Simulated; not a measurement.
# The band structure of 1T-PbCl₂ 3 layers in an electric field

1T-PbCl₂ 3 layers; a = 4.346 Å in the plane. Computed with PBE (a plane-wave cutoff of 420 eV and 18 × 18 × 1 k-points). The field stands at right angles to the layer. Each panel has its zero at its own valence-band top.

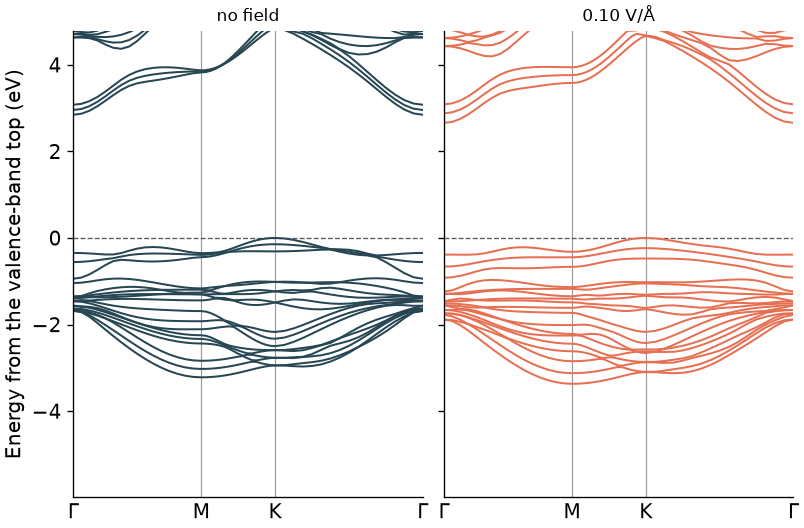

```
   field  gap on the path (eV)  smallest vertical gap (eV)  valence top  conduction bottom
no field                  2.85                        3.19            K                  Γ
0.10 V/Å                  2.66                        3.04            K                  Γ
```

The gap on this path is largest with no field, 2.85 eV, and smallest with 0.10 V/Å, 2.66 eV. Gaps from PBE tend to fall short of measured ones, often by a third or more. Spin–orbit coupling is left out.

What the underlying runs cost (PBE-D3(BJ), PbCl2, 9 atoms, k-mesh 18×18×1, cutoff 420 eV), all on 4 threads of Intel Xeon Platinum 8488C (Sapphire Rapids), shared host:

| run | wall time |
| --- | --- |
| SCF, bands and DOS | 39 s |
| SCF and bands | 32 s |
